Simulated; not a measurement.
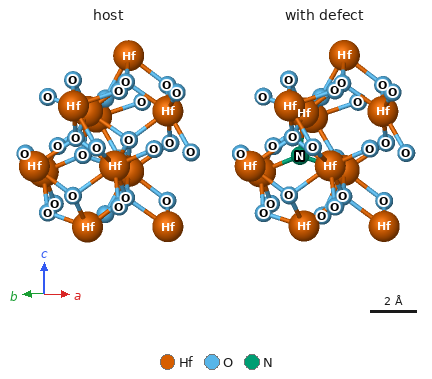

Left: perfect HfO₂. Right: the same region with a pair of point defects, after relaxing the atoms in a supercell of 96 sites. A ball-and-stick model of the atoms within 4.6 Å of one point, seen from a free direction.

These are results of DFT, PBEsol, PAW, plane waves, not measurements. Settings: plane-wave cutoff 420 eV; k-point mesh 1 × 1 × 1; mesh shifted by (0.25, 0.25, 0.25); collinear spin. Fermi-Dirac smearing of 0.01 eV. A uniform background neutralises the charged cell. The axes drawn are those of the host's conventional cell.

Which defect is it?

Answer. An oxygen atom is replaced by nitrogen and an oxygen atom is taken out (a vacancy), the two sites 2.5 Å apart.

The charge state of the cell is −1.

What does the relaxation do around it?

Answer. In the host the O atom has 3 Hf at 2.03 to 2.15 Å; the N atom ends with 3 Hf at 2.01 to 2.06 Å. Around the empty O site the host had 4 Hf at 2.11 to 2.23 Å, 3 O at 2.52 to 2.53 Å; after relaxation the nearest atoms are 4 Hf at 2.07 to 2.21 Å, 1 N at 2.47 Å, 2 O at 2.47 Å. Of the host's atoms, a hafnium atom moves furthest from its site, by 0.09 Å. The N atom itself moves 0.07 Å from where it was put. The cell ends without a net magnetic moment.

Limits of the set-up: the cell is charged, on a uniform background, and energies carry no finite-size correction.

The PBEsol relaxation behind this (95 atoms in its input) took 13 s on one NVIDIA GB200 GPU, with 8 threads of Arm Neoverse V2. The command was `dft run in.yaml --threads 8 --pin off --max-ram 118750MiB --runs-dir r --events-out ev --progress --plain --backend cuda --devices 0, --max-vram 170GiB`. The machine was shared, and the program was a development build.
